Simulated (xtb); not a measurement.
## Run report: SiH$_{3}$O$_{4}$ (charge −1), polarizability calculation

SiH$_{3}$O$_{4}$, charge −1, SMILES [O-][Si](O)(O)O, computed with PTB (xtb 6.7.1 later snapshot).

The geometry comes from this level: PBE0-D4/def2-TZVPD.

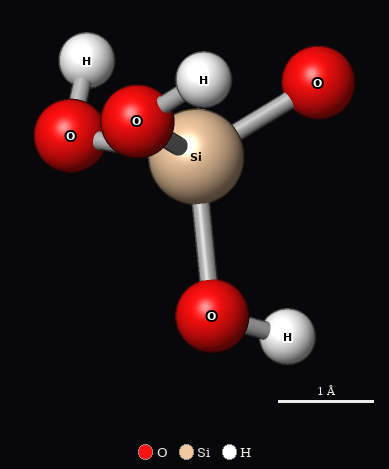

Figure 1. The structure (ball-and-stick view, seen at a tilt). Bond lengths as drawn: H–O 0.96 Å and O–Si 1.56 to 1.68 Å.

**The input (mol.xyz)**
```
8

O     -1.413500     0.197800     0.825000
Si    -0.078000     0.010900     0.045600
O      1.319300     0.127500     0.978800
O      0.191900     1.122100    -1.191000
O      0.099000    -1.475100    -0.727300
H      1.074100     0.563800     1.796600
H     -0.653700     1.525800    -1.393900
H     -0.539100    -2.072800    -0.333900
```

Machine: 1 thread of Arm Neoverse V2, 24 GiB of memory available, shared host.

Launch command:
```bash
xtb --alpha --ptb -c -1 --parallel 1 -- mol.xyz > out.txt
```

**The program's output**
```
* xtb version 6.7.1
   ID    Z sym.   atoms
    1    8 O      1, 3-5
    2   14 Si     2
    3    1 H      6-8

           -------------------------------------------------
          |                Calculation Setup                |
           -------------------------------------------------

          program call               : xtb --alpha --ptb -c -1 --parallel 1 -- mol.xyz
          coordinate file            : mol.xyz
          omp threads                :                     1

           -------------------------------------------------
          |                      P T B                      |
           -------------------------------------------------

                              @@@ @

          ...................................................
          :                      SETUP                      :
          :.................................................:
          :  # atomic orbitals                  80          :
          :  # shells                           34          :
          :  # electrons                        32          :
          :  # open shells                       0          :
          :  max. iterations                     2          :
          :  Hamiltonian                       PTB          :
          :  PC potential                    false          :
          :  electronic temp.          300.0000000     K    :
          :  -> integral cutoff          0.2500000E+02      :
          :  verbosity level                     2          :
          ...................................................

          --- Calculation progress: ---
              1st iteration...
              2nd iteration...
          --- Two-step SCF done. ---

           -------------------------------------------------
          |                Property Printout                |
           -------------------------------------------------

    * Orbital Energies and Occupations

         #    Occupation            Energy/Eh            Energy/eV
      -------------------------------------------------------------
         1        2.0000           -1.0204237             -27.7671
       ...           ...                  ...                  ...
         4        2.0000           -0.7435966             -20.2343
         5        2.0000           -0.5211057             -14.1800
         6        2.0000           -0.4071395             -11.0788
         7        2.0000           -0.4026932             -10.9578
         8        2.0000           -0.4026569             -10.9569
         9        2.0000           -0.3642017              -9.9104
        10        2.0000           -0.3641854              -9.9100
        11        2.0000           -0.3206368              -8.7250
        12        2.0000           -0.3086347              -8.3984
        13        2.0000           -0.3086196              -8.3980
        14        2.0000           -0.2801740              -7.6239
        15        2.0000           -0.2010564              -5.4710
        16        2.0000           -0.2010052              -5.4696 (HOMO)
        17                          0.3302908               8.9877 (LUMO)
        18                          0.3914406              10.6516
        19                          0.3914769              10.6526
        20                          0.4484917              12.2041
        21                          0.5085480              13.8383
        22                          0.5085565              13.8385
        23                          0.5728459              15.5879
        24                          0.5728579              15.5883
        25                          0.5742639              15.6265
        26                          0.6633497              18.0507
        27                          0.6633647              18.0511
       ...                                ...                  ...
        80                         59.8445539            1628.4532
      -------------------------------------------------------------
                  HL-Gap            0.5312961 Eh           14.4573 eV
             Fermi-level            0.0000000 Eh            0.0000 eV

    * Atomic partial charges (q)     Shell populations (p)
    ------------------------------------------------------------------------------------
      #  sym   q                     1          2          3          4          5
    ------------------------------------------------------------------------------------
      1  O    -0.74796               1.18668    0.49072    3.41775    1.64289    0.00993
      2  Si    0.73576               0.49375    0.09330    1.32443    0.32925    1.02350
      3  O    -0.34746               1.10250    0.39287    3.46307    1.35995    0.02907
      4  O    -0.34746               1.10249    0.39286    3.46312    1.35992    0.02907
      5  O    -0.34745               1.10248    0.39287    3.46310    1.35993    0.02906
      6  H     0.01821               0.56578    0.09297    0.32303
      7  H     0.01817               0.56580    0.09297    0.32307
      8  H     0.01818               0.56578    0.09296    0.32307
    ------------------------------------------------------------------------------------
      total:  -1.00000

Wiberg/Mayer (AO) data.
largest (>0.10) Wiberg bond orders for each atom

 ---------------------------------------------------------------------------
     #   Z sym  total        # sym  WBO       # sym  WBO       # sym  WBO
 ---------------------------------------------------------------------------
     1   8      1.629 --     2      1.596
     2  14      4.201 --     1      1.596     3      0.861     5      0.861
                             4      0.861
     3   8      1.957 --     6      1.086     2      0.861
     4   8      1.956 --     7      1.086     2      0.861
     5   8      1.957 --     8      1.086     2      0.861
     6   1      1.119 --     3      1.086
     7   1      1.119 --     4      1.086
     8   1      1.119 --     5      1.086
 ---------------------------------------------------------------------------

Topologies differ in total number of bonds
Writing topology from bond orders to xtbtopo.mol

 --------------------------------------
    Molecular dipole moment (a.u.)
    X        Y        Z
 --------------------------------------
    0.2955  -0.0411  -0.1729
 --------------------------------------
    Total dipole moment (a.u. / Debye):
    0.3449   0.8765

 --------------------------------------
    Molecular quadrupole tensor: (a.u.)
         X         Y         Z
    X   -6.8386
    Y    3.5271    5.4281
    Z   14.6866   -2.0495    1.4104

 --------------------------------------
    Numerical polarizability tensor: (a.u.)
         X         Y         Z
    X   36.2827   -0.2192   -0.9157
    Y   -0.2192   34.7387    0.1293
    Z   -0.9157    0.1293   35.2435
 --------------------------------------
    Total isotropic dipole polarizability (a.u. / Å³):
   35.4216   5.2489

------------------------------------------------------------------------
------------------------------------------------------------------------
 total:
 *  cpu-time:     0 d,  0 h,  0 min,  0.023 sec
 * ratio c/w:     1.000 speedup
 SCF:
 *  cpu-time:     0 d,  0 h,  0 min,  0.022 sec
 * ratio c/w:     1.000 speedup
```

**Summary**

| quantity | value |
| --- | --- |
| outcome | converged |
| electrons treated | 32 |
| HOMO | −5.47 eV |
| LUMO | 8.99 eV |
| peak memory | 0.073 GiB |
